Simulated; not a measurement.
CLiSn2 (charge +1)

The calculation's input:

```
basis:
  gaussian:
    orbitals: def2-TZVPD
crystal:
  periodic: [false, false, false]
  atoms:
    - {symbol: C, position_ang: [0.000000, 0.000000, -1.153020]}
    - {symbol: Li, position_ang: [0.000000, 0.000000, 3.539120]}
    - {symbol: Sn, position_ang: [0.000000, 0.000000, 0.804551]}
    - {symbol: Sn, position_ang: [0.000000, 0.000000, -3.190651]}
hamiltonian:
  xc: pbe0
output: {forces: true, orbitals: {seedname: orbitals}}
total_charge: 1
```

Run with:

```sh
dft run input.yaml --threads 1 --pin off --max-ram 2610MiB --events-out events.jsonl --progress --plain --runs-dir runs
```

Geometry: BLYP-D3(BJ)/def2-SVP; core potentials replace the inner electrons of Sn.

Computed with isolated molecule in a Gaussian basis; Kohn-Sham density functional theory, functional PBE0.

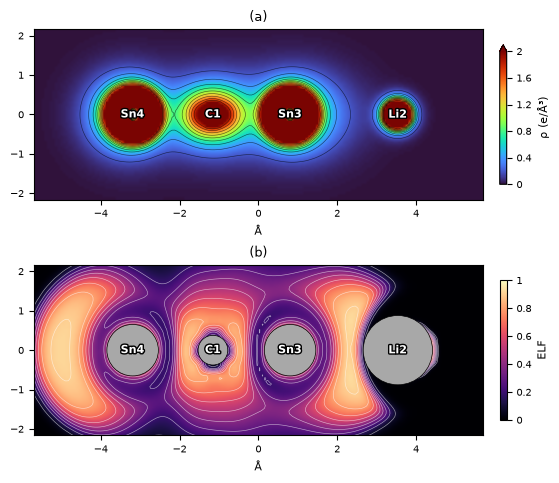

Figure 1. (a) electron density; (b) ELF on a plane that holds the molecular axis. Grey discs cover the atomic cores in the ELF map.

> What does the map show?

Atoms in the plane: C, Li and Sn. C–Sn (1.96 Å): the density is about 0.94 e/Å³ at the midpoint; the ELF peaks at about 0.85 in the valence shell of C, 0.7 Å from its nucleus, and drops to about 0.20 between the two atoms. Li–Sn (2.73 Å): ρ at the midpoint is about 0.27 e/Å³; the ELF peaks at about 0.90 in the valence shell of Sn, 1.5 Å from its nucleus, and drops to about 0.30 between the two atoms. C–Sn (2.04 Å): ρ is about 0.8 e/Å³ halfway; the ELF peaks at about 0.90 in the valence shell of C, 0.7 Å from its nucleus, and drops to about 0.20 between the two atoms.

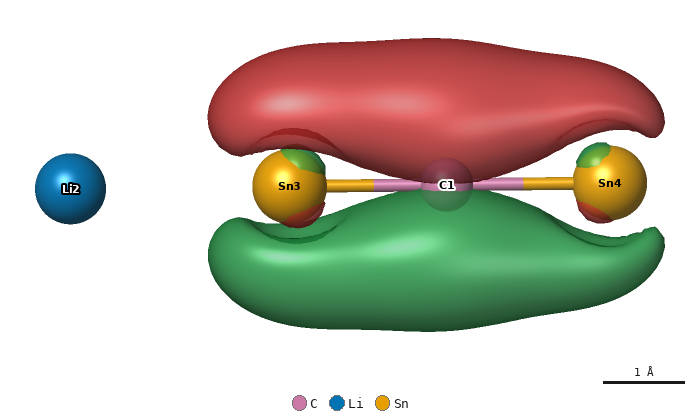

Figure 2. The HOMO at ±0.1 Å⁻³ᐟ² (green and red are the two phases), seen from one side.

> What is the character of this orbital?

By Hirshfeld shares it lies mainly on C1 (about 45 %), Sn3 (about 30 %) and Sn4 (about 20 %); it vanishes on the molecular axis (π type). It is one of a degenerate set, so its orientation is arbitrary. Its energy is −9.67 eV.

Timing: the run behind this (4 atoms in its input) took 9 s on one thread of Arm Neoverse V1. The host was shared with other jobs. The program was a development build.
